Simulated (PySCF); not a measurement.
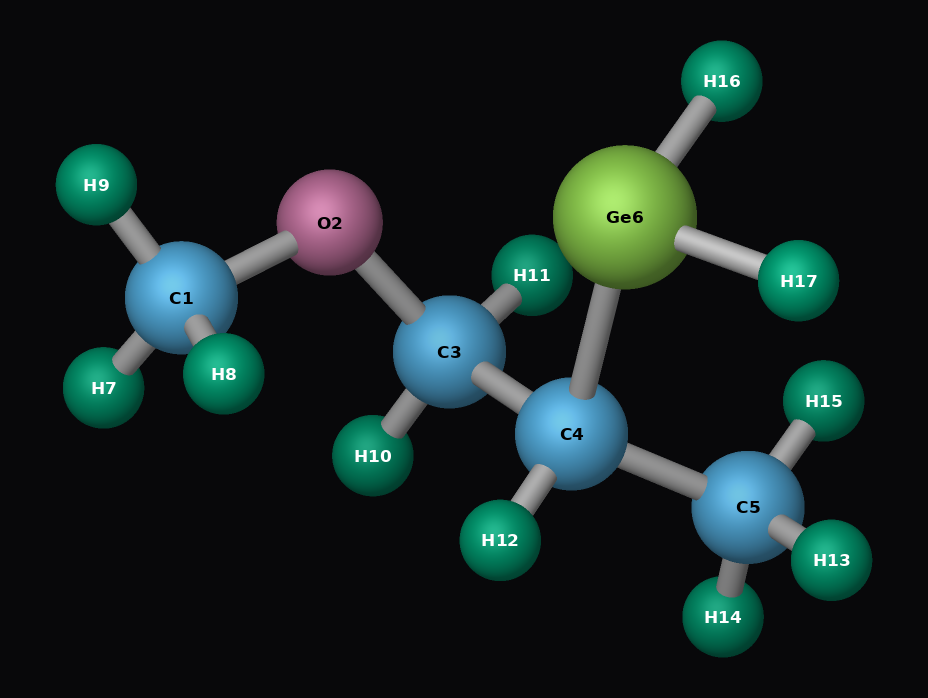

Charge 0, doublet. The geometry was computed by an optimisation with GFN2-xTB. No frequency run is at hand to confirm it as a minimum. Level of theory: UKS B3LYP, def2-TZVP-core on Ge, pcH-1 on C H O, non-relativistic (PySCF 2.14.0).

Give the isotropic hyperfine couplings (Fermi-contact term alone) of C1, O2, C3, C4, C5, H7, H8, H9, H10, H11, H12, H13, H14, H15, H16, H17.

| atom | isotope | a_iso (MHz) |
| --- | --- | --- |
| C1 | 13C | 1.0 |
| O2 | 17O | −6.7 |
| C3 | 13C | −3.4 |
| C4 | 13C | 20.6 |
| C5 | 13C | 22.0 |
| H7 | 1H | −0.6 |
| H8 | 1H | −0.2 |
| H9 | 1H | 0.0 |
| H10 | 1H | 16.1 |
| H11 | 1H | 0.5 |
| H12 | 1H | −5.3 |
| H13 | 1H | 7.3 |
| H14 | 1H | 43.0 |
| H15 | 1H | 4.5 |
| H16 | 1H | 71.7 |
| H17 | 1H | 120.4 |

The geometry is semi-empirical. Around Ge such bond lengths and angles can be off by a tenth of an ångström or more and by several degrees, and values that hang on the shape move with them.

Run time: the PySCF run behind this (17 atoms in its input) took 3 min of wall time on one thread of Arm Neoverse V1, with a peak memory of 1.3 GiB. The host was shared with other jobs, which can slow a run.
